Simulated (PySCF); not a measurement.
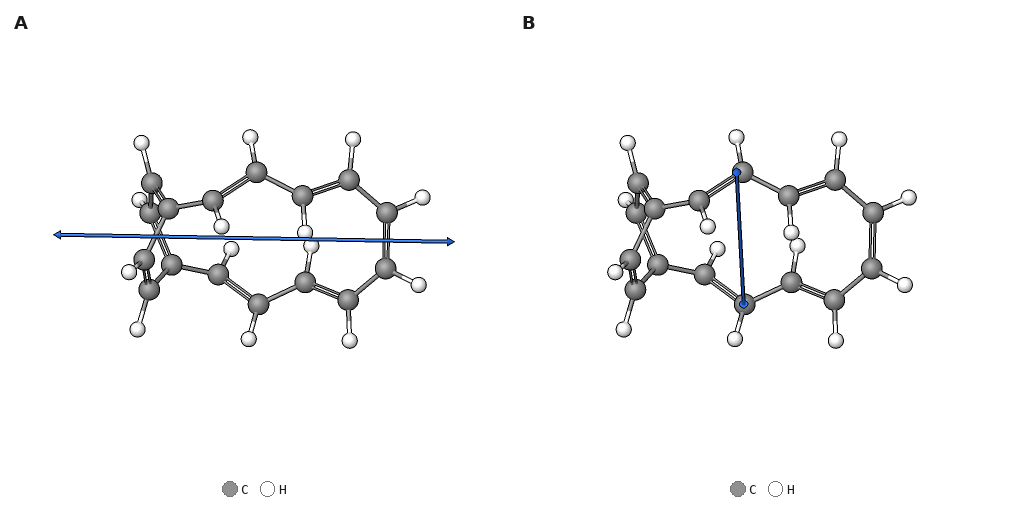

The double arrows show the directions of two transition dipoles from the ground state (lengths mean nothing). The computed structure is the end point of a GFN2-xTB optimisation. No frequency run is at hand to confirm it as a minimum. Properties computed with TDA B3LYP/6-31G*, vertical, gas phase, core orbitals frozen in the response, virtual orbitals cut by energy (PySCF 2.14.0).

### One belongs to singlet state 3 and one to singlet state 4. Which is which?

A: state 4, 4.38 eV (283 nm), oscillator strength 0.017, mainly HOMO−3 → LUMO (weight 0.86).
B: state 3, 4.14 eV (300 nm), oscillator strength 0.017, mainly HOMO → LUMO+2 (weight 0.74).

The PySCF run behind this (30 atoms in its input) needed 80 s of wall time on one thread of Arm Neoverse N1, with a peak memory of 0.58 GiB. The host was shared with other jobs, which can slow a run.
